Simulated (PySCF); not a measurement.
# C3H8BNO: runs on many settings

Which settings matter for C3H8BNO (`CC#C[B@H-]([NH3+])O`), and how do bad ones show?

The runs use PySCF 2.14.0, with density-fitted response routines of our own; the level of theory stands in each step. All values are computed, except where a source is named. Atoms count from 0, in the outputs and in this text.

## (1) The starting structure

14 atoms, charge 0, multiplicity 1; geometry from: GFN2-xTB.

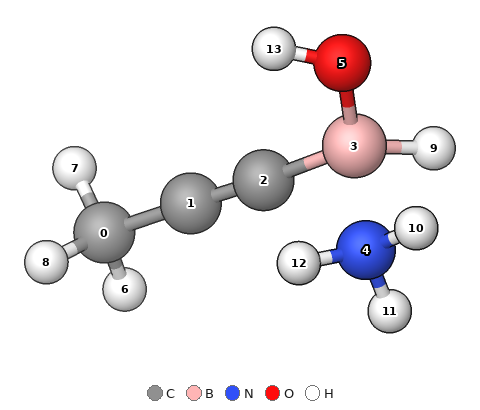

As it starts; carbon grey, boron pink, nitrogen blue, oxygen red, hydrogen white, atoms numbered; sticks join atoms by distance.

## (2) Ultraviolet spectrum: wB97X-D/6-31G*

The job: settings as JSON, then the geometry in Å.

```
{"job": {"kind": "uv", "xc": "wB97X-D", "basis": "6-31G*", "nstates": 6, "ntriplets": 5, "tda": false, "grid": 4, "scf": {"guess": "huckel"}}, "charge": 0, "multiplicity": 1}
C      2.861457     0.012098     0.075659
C      1.426867    -0.211422     0.059345
C      0.236776    -0.388580     0.026534
B     -1.290887    -0.664197     0.042267
N     -1.933716     1.008748     0.423397
O     -1.806775    -1.455357     1.082286
H      3.178520     0.499110    -0.847553
H      3.385663    -0.939869     0.166691
H      3.137737     0.645746     0.920318
H     -1.815799    -0.869907    -1.001582
H     -2.920826     0.887715     0.611159
H     -1.785412     1.614308    -0.372929
H     -1.456556     1.371795     1.239333
H     -1.217726    -1.510663     1.832934
```

Level: TDDFT wB97X-D/6-31G*, vertical, gas phase, core orbitals frozen in the response.

Launch:

```console
$ OMP_NUM_THREADS=1 python probes_run.py task.json out
```

This one command runs all jobs of the session in turn.

The program printed:

```text
final grid: 295728 points
cycle   1  E = -273.0155909236  dE = -1.705e+00  |g| = 1.939e+00  |ddm| = 4.166e+00
cycle   2  E = -273.0912062393  dE = -7.562e-02  |g| = 1.839e+00  |ddm| = 2.789e+00
cycle   3  E = -273.8399647458  dE = -7.488e-01  |g| = 2.689e-01  |ddm| = 1.762e+00
cycle   4  E = -273.8550091171  dE = -1.504e-02  |g| = 1.123e-01  |ddm| = 3.152e-01
cycle   5  E = -273.8577637624  dE = -2.755e-03  |g| = 3.889e-02  |ddm| = 1.217e-01
cycle   6  E = -273.8581064473  dE = -3.427e-04  |g| = 5.877e-03  |ddm| = 3.395e-02
cycle   7  E = -273.8581176115  dE = -1.116e-05  |g| = 2.328e-03  |ddm| = 8.789e-03
cycle   8  E = -273.8581195295  dE = -1.918e-06  |g| = 6.392e-04  |ddm| = 3.883e-03
cycle   9  E = -273.8581197183  dE = -1.888e-07  |g| = 2.216e-04  |ddm| = 1.174e-03
cycle  10  E = -273.8581197498  dE = -3.149e-08  |g| = 5.957e-05  |ddm| = 5.154e-04
cycle  11  E = -273.8581197534  dE = -3.522e-09  |g| = 2.242e-05  |ddm| = 1.650e-04
cycle  12  E = -273.8581197538  dE = -4.867e-10  |g| = 7.941e-06  |ddm| = 5.823e-05
converged SCF energy = -273.8581197538

Static polarisability (au): isotropic 52.787, principal 40.078 42.030 76.254

Singlet excitations
state   eV       nm        f      main configurations
  1   6.3484    195.3   0.00122   H->L 0.44, H->L+1 0.23, H-1->L 0.10
  2   6.7050    184.9   0.00707   H->L+1 0.40, H-1->L 0.40, H-1->L+2 0.12
  3   6.7837    182.8   0.00345   H-1->L+1 0.62, H->L 0.13, H-1->L+2 0.08
  4   8.0068    154.8   0.20427   H-2->L 0.40, H->L 0.23, H->L+2 0.11
  5   8.5077    145.7   0.00948   H-2->L+1 0.61, H-1->L+2 0.13
  6   8.5618    144.8   0.05608   H-2->L 0.41, H-1->L+2 0.13, H-2->L+1 0.12

Triplet excitations (Tamm-Dancoff, eV): 5.4002 5.8872 5.9418 6.4976 7.6522
```

It took 20 s on 1 thread of Arm Neoverse V2, shared host.

The orbitals next to the gap, with their largest atomic shares:

| orbital | eV | atoms |
| --- | --- | --- |
| HOMO−3 | -10.09 | O5 44 %, B3 19 %, C2 16 % |
| HOMO−2 | -9.33 | O5 65 %, N4 14 %, B3 6 % |
| HOMO−1 | -8.50 | C2 43 %, C1 41 %, O5 4 % |
| HOMO | -8.34 | C1 39 %, C2 37 %, H9 6 % |
| LUMO | 3.36 | N4 20 %, C1 17 %, H12 12 % |
| LUMO+1 | 3.91 | C1 29 %, C2 26 %, B3 13 % |
| LUMO+2 | 4.43 | C2 19 %, N4 17 %, C1 16 % |

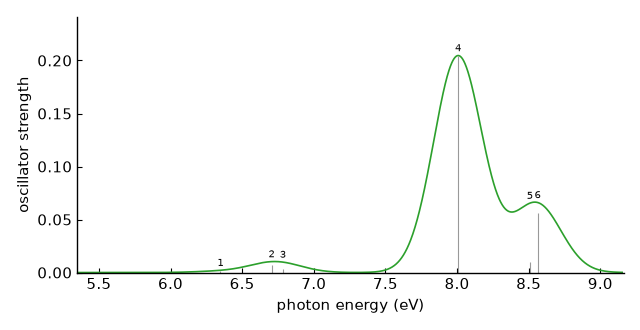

Absorption spectrum from the 6 singlet states computed; above the last one it falls off for lack of states. Lines are broadened to a width of 0.40 eV (Gaussian).

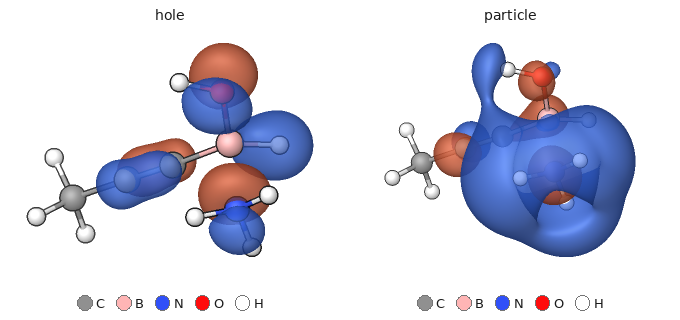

Leading natural transition orbitals of singlet state 4: the electron leaves the hole (left) for the particle orbital (right).

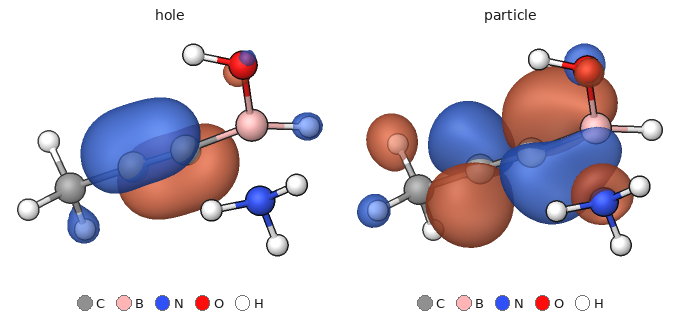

Leading natural transition orbitals of singlet state 1: the electron leaves the hole (left) for the particle orbital (right).

Further results of this job:

```csv
property,computed
dipole moment (D),4.81
polarisability (Å³),7.82
HOMO–LUMO gap (eV),11.69
−ε(HOMO) (eV),8.34
```

The fields below are evaluated on a grid from the run's orbitals.

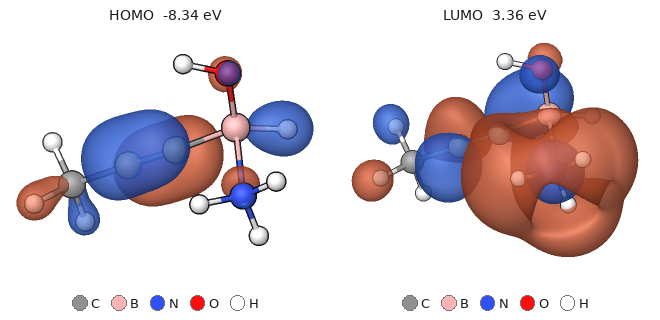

Frontier orbitals at wB97X-D/6-31G*; each surface holds 70 % of the orbital's density, blue and red mark the sign.

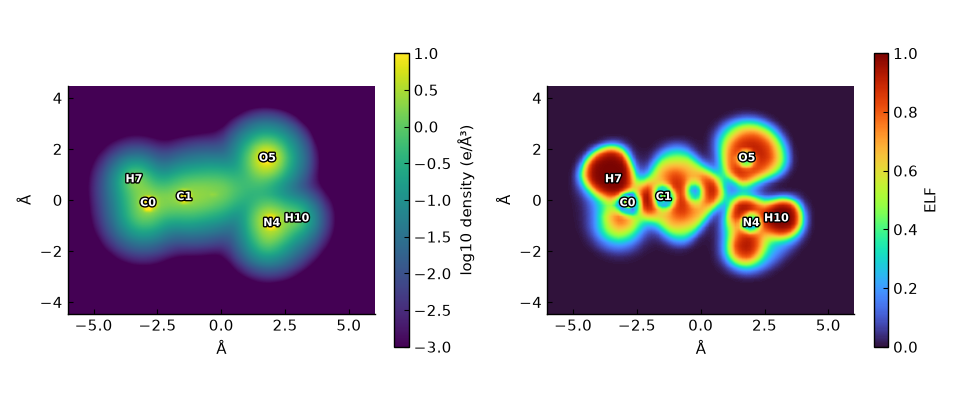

Density (left) and ELF (right) in a plane through or near 6 of the atoms.

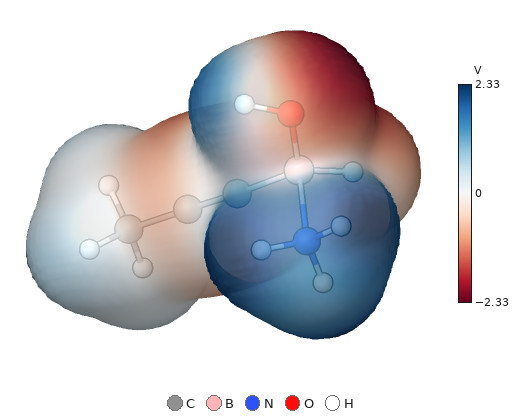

Electrostatic potential on the surface of density 0.002 e/bohr³; red is low, blue high. It runs from -2.20 V near O5 to 2.33 V near H12.

## (3) NMR shieldings: PBE0/pcSseg-1

Settings changed since step 2:

```diff
@@ -1,2 +1,2 @@
-{"job": {"kind": "uv", "xc": "wB97X-D", "basis": "6-31G*", "nstates": 6, "ntriplets": 5, "tda": false, "grid": 4, "scf": {"guess": "huckel"}}, "charge": 0, "multiplicity": 1}
+{"job": {"kind": "nmr", "xc": "PBE0", "basis": "pcSseg-1", "pop": true, "scf": {"damp": 0.1}}, "charge": 0, "multiplicity": 1}
 C      2.861457     0.012098     0.075659
```

With the program's defaults for keys left out, this is: GIAO PBE0/pcSseg-1 NMR shielding, non-relativistic, gas phase.

The program printed:

```text
damping 0.10 in the first 6 cycles
final grid: 110008 points
cycle   1  E = -273.4795407420  dE =  6.185e-01  |g| = 7.778e-01  |ddm| = 3.490e+00
cycle   2  E = -273.4403942028  dE =  3.915e-02  |g| = 9.312e-01  |ddm| = 1.678e+00
cycle   3  E = -273.3319378306  dE =  1.085e-01  |g| = 1.234e+00  |ddm| = 1.671e+00
cycle   4  E = -272.8962233094  dE =  4.357e-01  |g| = 1.798e+00  |ddm| = 2.570e+00
cycle   5  E = -272.2426350974  dE =  6.536e-01  |g| = 2.519e+00  |ddm| = 3.229e+00
cycle   6  E = -260.3898909833  dE =  1.185e+01  |g| = 5.366e+00  |ddm| = 2.131e+01
cycle   7  E = -202.0484074088  dE =  5.834e+01  |g| = 1.310e+01  |ddm| = 2.805e+01
cycle   8  E = -238.5424098738  dE = -3.649e+01  |g| = 7.742e+00  |ddm| = 1.945e+01
cycle   9  E = -271.9928885570  dE = -3.345e+01  |g| = 2.713e+00  |ddm| = 1.647e+01
cycle  10  E = -272.5210864346  dE = -5.282e-01  |g| = 1.998e+00  |ddm| = 3.768e+00
cycle  11  E = -273.5131726574  dE = -9.921e-01  |g| = 6.194e-01  |ddm| = 1.882e+00
cycle  12  E = -273.5822008939  dE = -6.903e-02  |g| = 3.181e-01  |ddm| = 5.451e-01
cycle  13  E = -273.6063333898  dE = -2.413e-02  |g| = 1.550e-01  |ddm| = 3.595e-01
cycle  14  E = -273.6106984919  dE = -4.365e-03  |g| = 5.382e-02  |ddm| = 1.706e-01
cycle  15  E = -273.6113271049  dE = -6.286e-04  |g| = 6.638e-03  |ddm| = 3.962e-02
cycle  16  E = -273.6113391006  dE = -1.200e-05  |g| = 1.638e-03  |ddm| = 1.005e-02
cycle  17  E = -273.6113395601  dE = -4.595e-07  |g| = 7.468e-04  |ddm| = 1.751e-03
cycle  18  E = -273.6113396734  dE = -1.133e-07  |g| = 9.222e-05  |ddm| = 6.414e-04
cycle  19  E = -273.6113396752  dE = -1.857e-09  |g| = 1.829e-05  |ddm| = 1.457e-04
cycle  20  E = -273.6113396753  dE = -8.743e-11  |g| = 6.628e-06  |ddm| = 3.250e-05
converged SCF energy = -273.6113396753

GIAO shielding tensors (ppm)
atom      isotropic    diamagn.    paramagn.     s11        s22        s33       span
  0 C      181.142     251.699     -70.557    173.513    174.108    195.803     22.290
  1 C       88.669     274.906    -186.237      4.307      6.647    255.055    250.748
  2 C       89.857     261.306    -171.449     -5.743     -0.750    276.065    281.808
  3 B      104.540     192.227     -87.687     89.909    108.519    115.192     25.283
  4 N      201.547     319.131    -117.584    182.535    203.703    218.403     35.868
  5 O      266.924     384.670    -117.746    241.762    255.615    303.395     61.633
  6 H       29.744      29.325       0.419     24.710     28.070     36.452     11.743
  7 H       29.692      27.831       1.861     24.714     27.956     36.408     11.695
  8 H       29.857      29.431       0.425     24.759     28.431     36.380     11.621
  9 H       28.238      30.799      -2.561     26.655     27.373     30.684      4.029
 10 H       29.618      29.492       0.126     24.867     25.631     38.355     13.488
 11 H       29.591      31.694      -2.103     24.480     26.137     38.155     13.675
 12 H       29.837      32.260      -2.424     25.691     27.668     36.150     10.459
 13 H       30.519      32.733      -2.215     23.891     27.906     39.759     15.868
```

Run time: 17 s. Hardware: 1 thread of Arm Neoverse V2, shared host; peak memory 0.87 GiB.

The references, computed at this level on geometries of the same kind, shield at (ppm): 1H TMS 31.72, 13C TMS 186.9, 15N NH3 267.7, 17O H2O 336.1, 11B BF3·OEt2 100.1. Their shielding less the atom's gives the shift. The references are single molecules in the gas phase, so shifts against H2O, NH3, PH3, H3PO4 or CFCl3 are not on the usual liquid scales and can be off by tens of ppm. Atoms listed in one row are averaged.

| atoms | environment | σ (ppm) | δ (ppm) | δ scaled to CDCl3 |
| --- | --- | --- | --- | --- |
| C1 | alkyne carbon | 88.7 | 98.3 | 94.0 |
| C2 | alkyne carbon | 89.9 | 97.1 | 92.8 |
| C0 | propargylic methyl carbon | 181.1 | 5.8 | 3.7 |
| H9 | hydrogen on a boron bonded to C, N, O | 28.24 | 3.48 | – |
| H10, H11, H12 | hydrogen on a donor nitrogen of a Lewis adduct | 29.68 | 2.04 | – |
| H6, H7, H8 | hydrogen on a propargylic methyl carbon | 29.76 | 1.95 | 1.95 |
| H13 | hydrogen on an oxygen bonded to B | 30.52 | 1.20 | – |
| B3 | boron bonded to C, N, O, H | 104.5 | -4.5 | – |
| N4 | donor nitrogen of a Lewis adduct | 201.5 | 66.2 | – |
| O5 | oxygen bonded to B, H | 266.9 | 69.2 | – |

The scaled column applies a straight-line fit of computed shieldings to shifts measured in CDCl3 (root-mean-square error 0.16 ppm for H, 1.9 ppm for C).

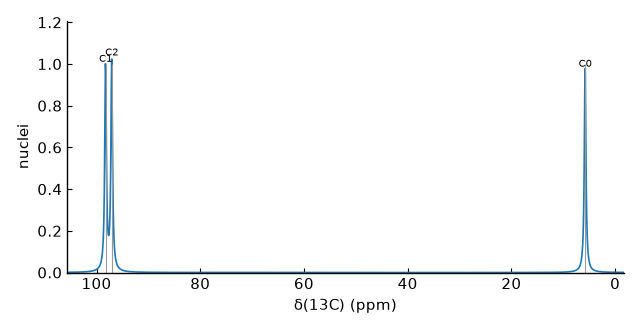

13C lines at the computed shifts, without couplings. Lines are broadened to a width of 0.37 ppm (Lorentzian).

Charges from the same density, by scheme (e):

```
atoms  Mulliken    IAO  Hirshfeld  ESP fit
   C0     -0.17  -0.43      -0.10    -0.58
   C1     -0.31  -0.06      -0.07     0.38
   C2     -0.27  -0.21      -0.17    -0.90
   B3      0.39   0.14       0.09     1.04
   N4     -0.39  -0.50      -0.12    -0.83
   O5     -0.48  -0.60      -0.30    -0.86
```

Hirshfeld charges:

C0 -0.10; C1 -0.07; C2 -0.17; B3 0.09; N4 -0.12; O5 -0.30; H6 0.06; H7 0.06; H8 0.05; H9 -0.10; H10 0.15; H11 0.15; H12 0.15; H13 0.15

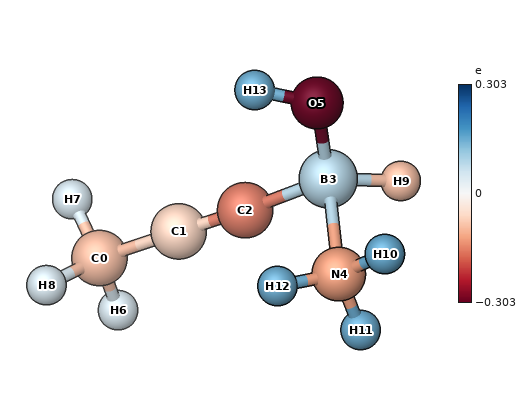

Hirshfeld charges, as colours on the atoms.

Mayer bond orders: C0–C1 1.17, C1–C2 2.66, C2–B3 0.95, B3–N4 0.42, B3–O5 1.09.

(Continued in part 2 of 2.)
